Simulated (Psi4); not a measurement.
# Run report: NF3, single-point calculation

The run: single-point calculation of NF3. Method and program: PBE0/aug-cc-pVQZ, RKS (Psi4 1.11).

The geometry comes from this level: GFN2-xTB.

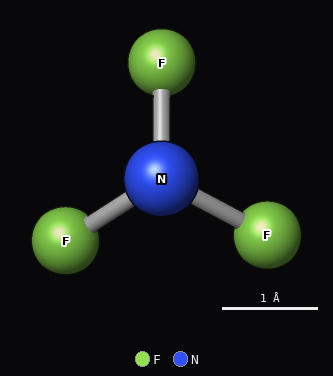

**Figure 1.** The structure as given in the input (ball-and-stick view, seen at a tilt).

### Input (job.dat)
```
memory 1600 MB

molecule m {
  0 1
  F      1.17739386    -0.00105825     2.02291402
  N      0.64496353    -0.13537998    -0.48573520
  F     -1.20150677    -1.91671141    -0.60114078
  F     -0.62085062     2.05316854    -0.93603804
  units bohr
  symmetry c1
}

set {
  basis aug-cc-pVQZ
  puream true
  scf_type df
  dft_radial_points 99
  dft_spherical_points 590
}

E = energy("pbe0")
```

Hardware: 1 thread of AMD EPYC (Zen 5), 16 GiB of memory available, shared host.

Command:
```bash
psi4 -n 1 job.dat job.out
```

### What the program printed
```
Psi4 1.11 release

   => Loading Basis Set <=

    Name: AUG-CC-PVQZ
    Role: ORBITAL
    Keyword: BASIS

         ---------------------------------------------------------
                                   SCF
                              RKS Reference
                        1 Threads,   1525 MiB Core
         ---------------------------------------------------------

  ==> Geometry <==

    Molecular point group: c1
    Full point group: C1

    Geometry (in Bohr), charge = 0, multiplicity = 1:

       Center              X                  Y                   Z               Mass
    ------------   -----------------  -----------------  -----------------  -----------------
         F            1.222772494087    -0.010588432958     1.988738444361    18.998403162730
         N            0.690342164087    -0.144910162958    -0.519910775639    14.003074004430
         F           -1.156128135913    -1.926241592958    -0.635316355639    18.998403162730
         F           -0.575471985913     2.043638357042    -0.970213615639    18.998403162730

  Running in c1 symmetry.

  Rotational constants: A =      0.35972  B =      0.35957  C =      0.19547 [cm^-1]
  Rotational constants: A =  10784.19364  B =  10779.73082  C =   5859.90056 [MHz]
  Nuclear repulsion =  133.948493366805536

  Charge       = 0
  Multiplicity = 1
  Electrons    = 34
  Nalpha       = 17
  Nbeta        = 17

  ==> Algorithm <==

  SCF Algorithm Type is DF.
  DIIS enabled.
  MOM disabled.
  Fractional occupation disabled.
  Guess Type is SAD.
  Energy threshold   = 1.00e-06
  Density threshold  = 1.00e-06
  Integral threshold = 1.00e-12

  ==> Primary Basis <==

  Basis Set: AUG-CC-PVQZ
    Blend: AUG-CC-PVQZ
    Number of shells: 80
    Number of basis functions: 320
    Number of Cartesian functions: 420
    Spherical Harmonics?: true
    Max angular momentum: 4

  ==> DFT Potential <==

   => LibXC <=

    Version 7.1.2

   => Composite Functional: PBE0 <=

    PBE0 Hyb-GGA Exchange-Correlation Functional

    Deriv               =              1
    GGA                 =           TRUE
    Meta                =          FALSE

    Exchange Hybrid     =           TRUE
    MP2 Hybrid          =          FALSE

   => Exchange Functionals <=

    0.7500   Perdew, Burke & Ernzerhof

   => Exact (HF) Exchange <=

    0.2500               HF

   => Correlation Functionals <=

    1.0000   Perdew, Burke & Ernzerhof

   => LibXC Density Thresholds  <==

    XC_HYB_GGA_XC_PBEH:  1.00E-15

   => Molecular Quadrature <=

    Radial Scheme          =       TREUTLER
    Pruning Scheme         =           NONE
    Nuclear Scheme         =       TREUTLER

    Blocking Scheme        =         OCTREE
    BS radius alpha        =              1
    Pruning alpha          =              1
    Radial Points          =             99
    Spherical Points       =            590
    Total Points           =         228994
    Total Blocks           =           1744
    Max Points             =            256
    Max Functions          =            320
    Weights Tolerance      =       1.00E-15

   => Loading Basis Set <=

    Name: (AUG-CC-PVQZ AUX)
    Role: JKFIT
    Keyword: DF_BASIS_SCF

  ==> Integral Setup <==

  DFHelper Memory: AOs need 0.457 GiB; user supplied 0.457 GiB.
  SCF_SUBTYPE=INCORE selected. In-core MEM_DF algorithm will be used.
  Using in-core AOs.

  ==> MemDFJK: Density-Fitted J/K Matrices <==

    J tasked:                   Yes
    K tasked:                   Yes
    wK tasked:                   No
    Memory [MiB]:               468
    Algorithm:                 Core
    Schwarz Cutoff:           1E-12
    Mask sparsity (%):       1.0547
    Fitting Condition:        1E-10

   => Auxiliary Basis Set <=

  Basis Set: (AUG-CC-PVQZ AUX)
    Blend: AUG-CC-PVQZ-JKFIT
    Number of shells: 136
    Number of basis functions: 568
    Number of Cartesian functions: 792
    Spherical Harmonics?: true
    Max angular momentum: 5

  Cached 33.4% of DFT collocation blocks in 0.558 [GiB].

  Minimum eigenvalue in the overlap matrix is 1.2903788520E-04.
  Reciprocal condition number of the overlap matrix is 1.5656203551E-05.
    Using symmetric orthogonalization.

  ==> Pre-Iterations <==

  SCF Guess: Superposition of Atomic Densities via on-the-fly atomic UHF (no occupation information).

   -------------------------
    Irrep   Nso     Nmo
   -------------------------
     A        320     320
   -------------------------
    Total     320     320
   -------------------------

  ==> Iterations <==

                           Total Energy        Delta E     RMS |[F,P]|

   @DF-RKS iter SAD:  -353.61628213811878   -3.53616e+02   0.00000e+00
   @DF-RKS iter   1:  -353.85589843189729   -2.39616e-01   1.51455e-03 ADIIS/DIIS
   @DF-RKS iter   2:  -353.74682535801992    1.09073e-01   2.43293e-03 ADIIS/DIIS
   @DF-RKS iter   3:  -353.91635207194815   -1.69527e-01   2.27052e-04 ADIIS/DIIS
   @DF-RKS iter   4:  -353.91817248484887   -1.82041e-03   3.71097e-05 DIIS
   @DF-RKS iter   5:  -353.91822132520207   -4.88404e-05   9.58712e-06 DIIS
   @DF-RKS iter   6:  -353.91822393456243   -2.60936e-06   1.23017e-06 DIIS
   @DF-RKS iter   7:  -353.91822398755573   -5.29933e-08   2.04684e-07 DIIS
  Energy and wave function converged.

  ==> Post-Iterations <==

   Electrons on quadrature grid:
      Ntotal   =   33.9999998252 ; deviation = -1.748e-07

    Orbital Energies [Eh]
    ---------------------

    Doubly Occupied:

       1A    -24.851905     2A    -24.851886     3A    -24.851829
       4A    -14.683368     5A     -1.426013     6A     -1.293788
       7A     -1.293738     8A     -0.860362     9A     -0.666631
      10A     -0.666607    11A     -0.617083    12A     -0.523954
      13A     -0.523926    14A     -0.479633    15A     -0.479606
      16A     -0.463831    17A     -0.372492

    Virtual:

      18A      0.016024    19A      0.021722    20A      0.021766
      21A      0.037441    22A      0.064720    23A      0.069397
      24A      0.069420    25A      0.125992    26A      0.125994
      27A      0.136839    28A      0.136842    29A      0.145440
      30A      0.198141    31A      0.208050    32A      0.217801
      33A      0.217801    34A      0.261642    35A      0.267046
      36A      0.267056    37A      0.329157    38A      0.336709
      39A      0.336714    40A      0.385244    41A      0.385250
      42A      0.441818    43A      0.524921    44A      0.536836
      45A      0.536861    46A      0.563602    47A      0.618393
      48A      0.618427    49A      0.642685    50A      0.646177
      51A      0.646183    52A      0.675155    53A      0.684169
      54A      0.686924    55A      0.686962    56A      0.735190
      57A      0.735244    58A      0.774679    59A      0.774725
      60A      0.815957    61A      0.846539    62A      0.855362
      63A      0.855392    64A      0.926414    65A      0.926426
      66A      0.977022    67A      1.042960    68A      1.042992
      69A      1.125468    70A      1.141541    71A      1.141550
      72A      1.193516    73A      1.214369    74A      1.214429
      75A      1.240342    76A      1.258739    77A      1.258754
      78A      1.265135    79A      1.359995    80A      1.395014
      81A      1.467682    82A      1.467711    83A      1.587970
      84A      1.588049    85A      1.702573    86A      1.729839
      87A      1.729884    88A      1.804311    89A      1.804362
      90A      1.809849    91A      1.835215    92A      1.845489
      93A      1.845533    94A      1.868967    95A      1.869012
      96A      1.884743    97A      1.929928    98A      1.937397
      99A      1.937414   100A      2.032524   101A      2.032560
     102A      2.092232   103A      2.143145   104A      2.155521
     105A      2.155578   106A      2.160162   107A      2.227690
     108A      2.227741   109A      2.311056   110A      2.311214
     111A      2.312948   112A      2.344112   113A      2.344205
     114A      2.377088   115A      2.462449   116A      2.462561
     117A      2.529703   118A      2.557050   119A      2.557270
     120A      2.663623   121A      2.752292   122A      2.752437
     123A      2.787060   124A      2.924349   125A      2.935331
     126A      2.935352   127A      3.039849   128A      3.057208
     129A      3.091473   130A      3.091565   131A      3.092936
     132A      3.127260   133A      3.212348   134A      3.212545
     135A      3.255402   136A      3.255569   137A      3.266646
     138A      3.334267   139A      3.422063   140A      3.422238
     141A      3.524452   142A      3.524495   143A      3.721204
     144A      3.721323   145A      3.843982   146A      4.107057
     147A      4.112026   148A      4.112194   149A      4.252571
     150A      4.252750   151A      4.430342   152A      4.433026
     153A      4.433140   154A      4.443820   155A      4.457751
     156A      4.457904   157A      4.516380   158A      4.655031
     159A      4.655287   160A      4.720743   161A      4.720960
     162A      4.750755   163A      4.766781   164A      4.766886
     165A      4.873950   166A      4.875524   167A      5.023029
     168A      5.023090   169A      5.057267   170A      5.060513
     171A      5.060546   172A      5.118939   173A      5.130342
     174A      5.130446   175A      5.138033   176A      5.171843
     177A      5.171889   178A      5.211295   179A      5.211351
     180A      5.222646   181A      5.273419   182A      5.273514
     183A      5.288406   184A      5.288531   185A      5.297538
     186A      5.299132   187A      5.345936   188A      5.466543
     189A      5.484387   190A      5.484455   191A      5.502786
     192A      5.594631   193A      5.613859   194A      5.614005
     195A      5.669004   196A      5.706358   197A      5.706397
     198A      5.857340   199A      5.857554   200A      5.922663
     201A      5.951185   202A      5.951377   203A      5.993953
     204A      6.022869   205A      6.023106   206A      6.060304
     207A      6.060558   208A      6.302239   209A      6.370424
     210A      6.370541   211A      6.505228   212A      6.505305
     213A      6.548810   214A      6.561040   215A      6.619762
     216A      6.620234   217A      6.654394   218A      6.927490
     219A      6.927951   220A      7.070997   221A      8.208023
     222A      8.228281   223A      8.228388   224A      8.450426
     225A      8.450547   226A      8.660859   227A      9.131721
     228A      9.131774   229A      9.145649   230A      9.255682
     231A      9.256128   232A      9.269842   233A      9.371727
     234A      9.516767   235A      9.601144   236A      9.601354
     237A     10.046269   238A     10.231921   239A     10.232104
     240A     10.348626   241A     10.348777   242A     10.395682
     243A     10.964503   244A     10.964884   245A     12.947505
     246A     12.947616   247A     13.021555   248A     13.024666
     249A     13.024761   250A     13.035616   251A     13.104926
     252A     13.104981   253A     13.119577   254A     13.138797
     255A     13.138982   256A     13.173999   257A     13.203013
     258A     13.233135   259A     13.233209   260A     13.288035
     261A     13.288275   262A     13.357677   263A     13.357883
     264A     13.374029   265A     13.402650   266A     13.451364
     267A     13.525382   268A     13.525474   269A     13.567394
     270A     13.567496   271A     13.613968   272A     13.640196
     273A     13.640497   274A     13.640560   275A     13.697313
     276A     13.756346   277A     13.756431   278A     14.291552
     279A     14.339408   280A     14.339442   281A     15.180752
     282A     15.180793   283A     15.204467   284A     15.216319
     285A     15.216346   286A     15.255015   287A     15.354353
     288A     15.373050   289A     15.373136   290A     15.433356
     291A     15.465814   292A     15.465880   293A     15.860234
     294A     15.870317   295A     15.870618   296A     16.044658
     297A     16.044887   298A     16.125861   299A     16.125947
     300A     16.131654   301A     16.143139   302A     16.143181
     303A     16.190496   304A     16.194855   305A     16.273897
     306A     16.286335   307A     16.286487   308A     16.637113
     309A     16.637349   310A     16.697293   311A     16.745307
     312A     16.745709   313A     16.926009   314A     17.221941
     315A     17.222261   316A     17.289375   317A     33.452573
     318A     54.307962   319A     54.308444   320A     54.452317

    Final Occupation by Irrep:
              A
    DOCC [    17 ]
    NA   [    17 ]
    NB   [    17 ]

  @DF-RKS Final Energy:  -353.91822398755573

   => Energetics <=

    Nuclear Repulsion Energy =            133.9484933668055362
    One-Electron Energy =                -757.5022179711422723
    Two-Electron Energy =                 298.2930106967237407
    DFT Exchange-Correlation Energy =     -28.6575100799427496
    Empirical Dispersion Energy =           0.0000000000000000
    VV10 Nonlocal Energy =                  0.0000000000000000
    Total Energy =                       -353.9182239875557343

Computation Completed

Properties will be evaluated at   0.000000,   0.000000,   0.000000 [a0]

Properties computed using the SCF density matrix

 Multipole Moments:

 ------------------------------------------------------------------------------------
     Multipole            Electronic (a.u.)      Nuclear  (a.u.)        Total (a.u.)
 ------------------------------------------------------------------------------------

 L = 1.  Multiply by 2.5417464519 to convert [e a0] to [Debye]
 Dipole X            :         -0.2147470            0.2529465            0.0381995
 Dipole Y            :          0.0451471           -0.0530962           -0.0079491
 Dipole Z            :          0.1618824           -0.1904992           -0.0286167
 Magnitude           :                                                    0.0483871

 ------------------------------------------------------------------------------------

	total time  =         24 seconds =       0.40 minutes

    Psi4 run time: 0:00:23.85
```

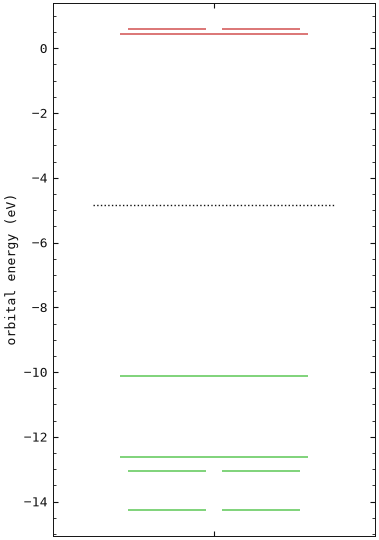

**Figure 2.** Orbital energies near the frontier; the dotted line parts filled from empty levels, and levels within 0.02 eV of each other stand side by side. Highest filled −10.14 eV, lowest empty 0.44 eV, 10.58 eV apart.

### Results in brief

| quantity | value |
| --- | --- |
| outcome | converged |
| total energy | −353.918224 hartree |
| basis functions | 320 |
| HOMO | −10.14 eV |
| LUMO | 0.44 eV |
| dipole moment | 0.12 D |
| wall time | 25 s |
| peak memory | 1.3 GiB |
